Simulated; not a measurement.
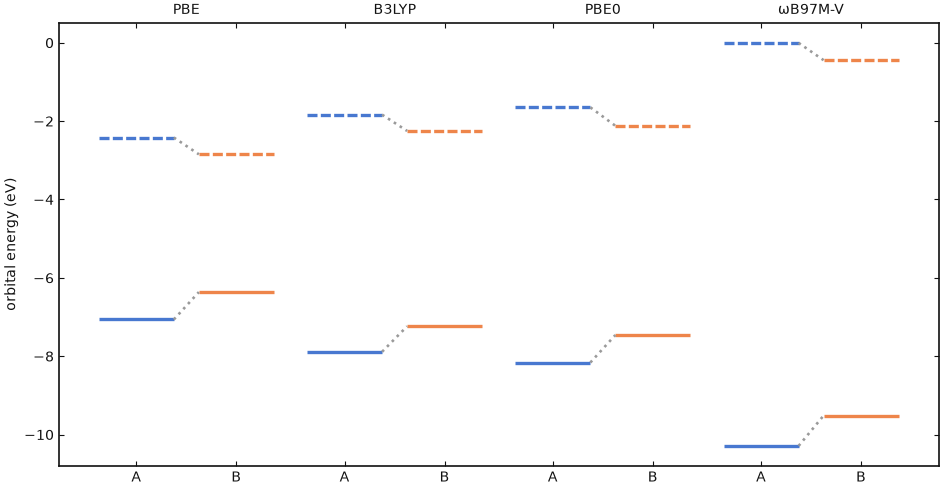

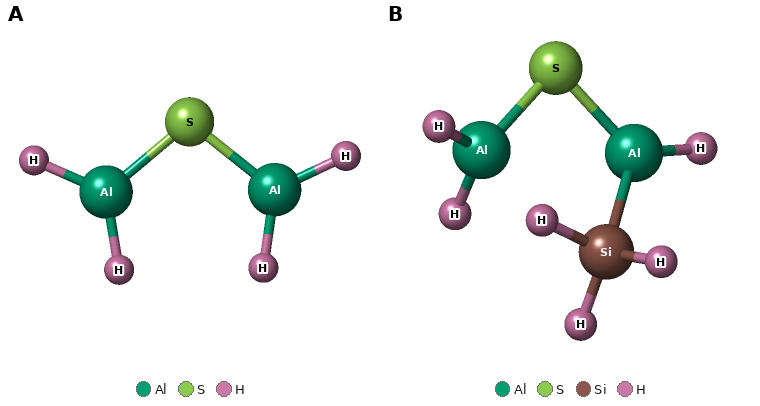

One change: A, Al₂H₄S (SMILES [AlH2][S][AlH2]), becomes B, Al₂SiH₆S (SMILES [AlH2][S][AlH][SiH3]). H on Al is replaced by SiH₃. HOMO (solid) and LUMO (dashed) computed in def2-TZVPP at PBE0-D4/def2-TZVP geometries, both minima by their frequencies, gas phase.

> What does the change do to HOMO and LUMO?

PBE: the HOMO rises by 0.70 eV, the LUMO falls by 0.43 eV, and the separation goes from 4.64 to 3.52 eV. B3LYP: the HOMO rises by 0.65 eV, the LUMO falls by 0.42 eV, and the separation goes from 6.05 to 4.99 eV. PBE0: the HOMO rises by 0.70 eV, the LUMO falls by 0.47 eV, and the separation goes from 6.51 to 5.34 eV. ωB97M-V: the HOMO rises by 0.77 eV, the LUMO falls by 0.44 eV, and the separation goes from 10.29 to 9.07 eV.

> Do the functionals agree on the effect?

They agree on the direction for both levels; the HOMO shift lies between 0.65 and 0.77 eV and the LUMO shift between −0.47 and −0.42 eV, while the separations themselves differ by up to 5.6 eV between functionals.

Note: one conformer of each flexible molecule.
